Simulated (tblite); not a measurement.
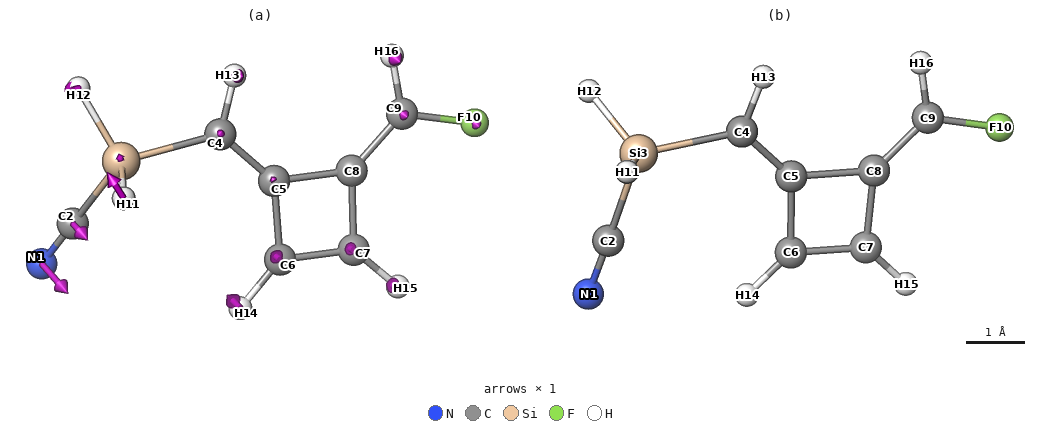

The structure of C7H6FNSi before (left) and after (right) a relaxation, at one scale. The purple arrows give the displacements, at their true length.

A ball-and-stick model, seen from a free direction.

Computed with GFN2-xTB geometry optimisation, gas phase in tblite. 

Question: Describe what moved and what it gained.

Answer: The largest move after the best rigid fit is that of N1, 0.87 Å. By element the largest moves are N 0.87 Å, H 0.66 Å, C 0.51 Å, F 0.18 Å, Si 0.14 Å. Some distances before and after: C5–C8 1.420 → 1.497 Å, C5–C6 1.429 → 1.471 Å, Si3–C4 1.845 → 1.877 Å, N1–C2 1.175 → 1.146 Å. Bond angles that change, for instance: H11–Si3–H12 106.0° → 112.7°, C2–Si3–H11 111.4° → 106.0°, C2–Si3–C4 113.9° → 109.5°. Among other motions, torsion angles change about Si3–C4 by about 30°. The energy falls by 8.21 kcal/mol in 131 geometry steps. Cost: 1.7 s on 1 thread of Arm Neoverse N1 (shared host).
